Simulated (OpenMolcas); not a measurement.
# doublet NOF+, step by step

Wanted: a single-point energy (UHF/STO-3G), then a single-point energy (CASSCF(5,5)/STO-3G), then a single-point energy (CASPT2(5,5)/STO-3G), then a single-point energy (SC-NEVPT2(5,5)/STO-3G) of doublet NOF+. 

The calculation is run with OpenMolcas 26.06.

2 further runs of the same task are left out: 1 for a known fault of the program, 1 set aside as unsound or not needed.

## Step 1: The system as given

NOF+: 3 atoms, total charge +1, spin state doublet. SMILES of the parent species: `O=NF`. The coordinates come from a GFN2-xTB relaxation. That shape belongs to the parent species and isn't relaxed for this state.

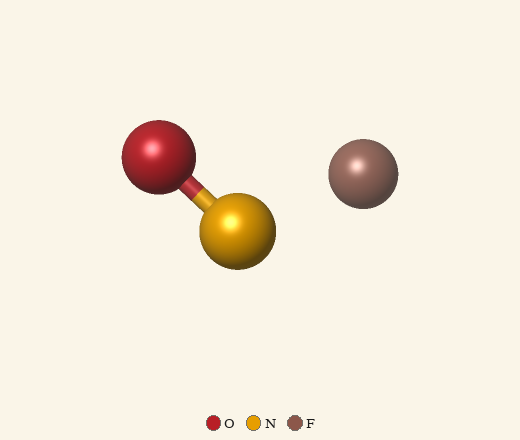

The structure, seen from a chosen angle (oxygen red, nitrogen amber, fluorine brown).

## Step 2: A single-point energy at UHF/STO-3G (run 1)

Contents of step1.inp:

```
&GATEWAY
  BasLib = $CurrDir
  Coord
  3
  angstrom
  O        0.881240       0.243070       0.511850
  N        0.147270      -0.481640       0.029090
  F       -1.028520       0.238580      -0.540950
  Basis = STO-3G
  Group = NoSym

&SEWARD

&SCF
  UHF
  Charge = 1
  Spin = 2
  Scramble = 0.25
  PrOrbitals = 1 1
```

The basis set STO-3G is read from a file made from the Basis Set Exchange's data (not shown).

Launch:

```
$ export MOLCAS_MEM=1860
$ pymolcas step1.inp > step1.log
```

The log of the run:

```text
--- Start Module: gateway ---
[...]
--- Stop Module: gateway /rc=_RC_ALL_IS_WELL_ ---
--- Start Module: seward ---
[...]
      Basis functions           15
--- Stop Module: seward /rc=_RC_ALL_IS_WELL_ ---
--- Start Module: scf ---
[...]
       Convergence after  40 Iterations
[...]
::    Total SCF energy                               -225.1835223106
[...]
      Total spin, S                                     0.6525086232
[...]
      Total electronic charge=   23.000000
      Total            charge=    1.000000
[...]
      Dipole Moment (debye):
      Origin of the operator (angstrom)=   -0.0690    0.0342   -0.0343
                   X=  9.8818E-01               Y=  3.9965E-02               Z=  5.4881E-01           Total=  1.1311E+00
      Center of Charge (angstrom)
[...]
--- Stop Module: scf /rc=_RC_ALL_IS_WELL_ ---
[...]
```

It took 2.3 s on 1 thread of Arm Neoverse V1, shared host; peak memory 0.37 GiB.

## Step 3: A single-point energy at CASSCF(5,5)/STO-3G (run 2)

Contents of step2.inp:

```
&gateway
baslib
$CurrDir
coord
3
angstrom
O        0.881240       0.243070       0.511850
N        0.147270      -0.481640       0.029090
F       -1.028520       0.238580      -0.540950
basis
STO-3G
group
NoSym
&seward
&rasscf
fileorb
$CurrDir/step1.UnaOrb
spin
2
nactel
5 0 0
inactive
9
ras2
5
orblisting
Nothing
orbappear
Compact
```

The basis set STO-3G is read from a file made from the Basis Set Exchange's data (not shown).

Launch:

```
$ export MOLCAS_MEM=1860
$ pymolcas step2.inp > step2.log
```

The log of the run:

```text
--- Start Module: gateway ---
[...]
--- Stop Module: gateway /rc=_RC_ALL_IS_WELL_ ---
--- Start Module: seward ---
[...]
      Basis functions           15
--- Stop Module: seward /rc=_RC_ALL_IS_WELL_ ---
--- Start Module: rasscf ---
[...]
      Number of active orbitals                  5
[...]
      Spin quantum number                      0.5
[...]
      Active orbitals                            5
[...]
      Number of CSFs                            75
[...]
      Number of root(s) required                 1
[...]
      Convergence after 16 iterations
[...]
      printout of CI-coefficients larger than  0.05 for root  1
      energy=    -225.274979
      conf/sym  11111     Coeff  Weight
             1  22u00  -0.94568 0.89431
             9  u2d0u   0.15897 0.02527
            12  ud2u0  -0.06761 0.00457
            19  u2u0d   0.09874 0.00975
            20  uu2d0  -0.07398 0.00547
            30  20u20  -0.17926 0.03213
[...]
      Natural orbitals and occupation numbers for root  1
      sym 1:   1.917708   1.905490   1.008248   0.095270   0.073284
      ************************************************************************************************************************
      *                                                    Final results                                                     *
[...]
::    RASSCF root number  1 Total energy:   -225.27497911
[...]
      Total electronic charge=   23.000000
      Total            charge=    1.000000
[...]
      Dipole Moment (debye):
      Origin of the operator (angstrom)=   -0.0690    0.0342   -0.0343
                   X=  1.2168E+00               Y=  6.9805E-02               Z=  6.7801E-01           Total=  1.3947E+00
      Center of Charge (angstrom)
[...]
--- Stop Module: rasscf /rc=_RC_ALL_IS_WELL_ ---
[...]
```

Run time: 1.9 s. Hardware: 1 thread of Arm Neoverse V1, shared host; peak memory 0.37 GiB.

## Step 4: A single-point energy at CASPT2(5,5)/STO-3G (run 3)

Contents of step3.input:

```
* FNO CASPT2

&GATEWAY
  BasLib = $CurrDir
  Coord
  3
  angstrom
  O        0.881240       0.243070       0.511850
  N        0.147270      -0.481640       0.029090
  F       -1.028520       0.238580      -0.540950
  Basis = STO-3G
  Group = NoSym

&SEWARD

&RASSCF
  FileOrb = $CurrDir/step2.RasOrb
  Spin = 2
  Nactel = 5 0 0
  Inactive = 9
  Ras2 = 5
  OrbListing = Nothing
  OrbAppear = Compact

&CASPT2
  Imaginary = 0.1
  Frozen = 3
```

The basis set STO-3G is read from a file made from the Basis Set Exchange's data (not shown).

Launch:

```
$ export MOLCAS_MEM=1860
$ pymolcas step3.input > step3.log
```

The log of the run:

```text
--- Start Module: gateway ---

                                              &GATEWAY

                       available to each process: 1.9 GB of memory, 1 thread

 Basis Set     1 Label: O.STO-3G
 Basis set is read from library:.
 basistype.tbl is not found

 Basis Set     2 Label: N.STO-3G
 Basis set is read from library:.
 basistype.tbl is not found

 Basis Set     3 Label: F.STO-3G
 Basis set is read from library:.
 basistype.tbl is not found

++    Symmetry information:
      ---------------------

[... 218 lines left out ...]
      Note: transformation to natural orbitals
[... 11 lines left out ...]
      Natural orbitals and occupation numbers for root  1
[... 20 lines left out ...]
      Final state energy(ies):
[... 62 lines left out ...]
      Natural orbitals for root   1 are written to the RASORB.1 file
[... 71 lines left out ...]
 Compute H0 matrices for state    1
[... 4 lines left out ...]
********************************************************************************
  CASPT2 EQUATION SOLUTION
--------------------------------------------------------------------------------
 Invalid disk address                    -8
 I/O error in DaFile_checkarg
 Unit =                    45

--- Stop Module: caspt2 /rc=-6 ---

.########################.
.# Non-zero return code #.
.########################.

    Timing: Wall=1.49 User=1.07 System=0.41
```

It took 1.7 s on 1 thread of Arm Neoverse V1, shared host; peak memory 0.37 GiB.

The job broke off with an error.

## Step 5: The energy at SC-NEVPT2(5,5)/STO-3G (run 4)

Contents of step4.inp:

```
* FNO NEVPT2

&GATEWAY
  BasLib=$CurrDir
  Coord
  3
  angstrom
  O        0.881240       0.243070       0.511850
  N        0.147270      -0.481640       0.029090
  F       -1.028520       0.238580      -0.540950
  Basis=STO-3G
  Group=NoSym

&SEWARD

&RASSCF
  FileOrb=$CurrDir/step2.RasOrb
  Spin=2
  Nactel=5 0 0
  Inactive=9
  Ras2=5
  OrbListing=Nothing
  OrbAppear=Compact

&CASPT2
  SC-NEVPT2
  Frozen=3
```

The basis set STO-3G is read from a file made from the Basis Set Exchange's data (not shown).

Launch:

```
$ export MOLCAS_MEM=1860
$ pymolcas step4.inp > step4.log
```

The log of the run:

```text
--- Start Module: gateway ---
[...]
      Basis functions           15
[...]
--- Start Module: rasscf ---
[...]
      Number of active orbitals                  5
[...]
      Spin quantum number                      0.5
[...]
      Active orbitals                            5
[...]
      Number of CSFs                            75
[...]
      Number of root(s) required                 1
[...]
      Convergence after  4 iterations
[...]
      printout of CI-coefficients larger than  0.05 for root  1
      energy=    -225.274979
      conf/sym  11111     Coeff  Weight
             1  22u00  -0.94568 0.89431
             9  u2d0u   0.15897 0.02527
            12  ud2u0  -0.06761 0.00457
            19  u2u0d   0.09874 0.00975
            20  uu2d0  -0.07398 0.00547
            30  20u20  -0.17926 0.03213
[...]
      Natural orbitals and occupation numbers for root  1
      sym 1:   1.917708   1.905490   1.008247   0.095270   0.073284
      ************************************************************************************************************************
      *                                                    Final results                                                     *
[...]
::    RASSCF root number  1 Total energy:   -225.27497911
[...]
      Total electronic charge=   23.000000
      Total            charge=    1.000000
[...]
      Dipole Moment (debye):
      Origin of the operator (angstrom)=   -0.0690    0.0342   -0.0343
                   X=  1.2168E+00               Y=  6.9807E-02               Z=  6.7801E-01           Total=  1.3947E+00
      Center of Charge (angstrom)
[...]
      E2 (Variational):          -0.0709342196
[...]
      E2 (Variational):          -0.0700286898
      Total energy:            -225.3450077988
[...]
      Reference weight:           0.97076
[...]
::    SC-NEVPT2 Root  1     Total energy:   -225.34500780
[...]
```

It took 1.8 s on 1 thread of Arm Neoverse V1, shared host; peak memory 0.37 GiB.

## Step 6: Outcome

| quantity | value |
| --- | --- |
| run 1, UHF/STO-3G: total energy | -225.18352 Eh |
| run 1, UHF/STO-3G: HOMO energy (highest over α and β) | -24.25 eV |
| run 1, UHF/STO-3G: LUMO energy (lowest over α and β) | -7.85 eV |
| run 1, UHF/STO-3G: ⟨S²⟩ | 1.078 |
| run 2, CASSCF(5,5)/STO-3G: total energy | -225.27498 Eh |
| run 4, SC-NEVPT2(5,5)/STO-3G: total energy | -225.34501 Eh |
| run 3, CASPT2(5,5)/STO-3G | no result (crashed) |

In words: ⟨S²⟩ (run 1, UHF/STO-3G) is 1.08 where a pure doublet has 0.75: the reference is spin-contaminated. Mulliken charges (run 2, CASSCF(5,5)/STO-3G) run from +0.20 on F3 to +0.44 on N2. 1 of the 4 runs did not end normally.
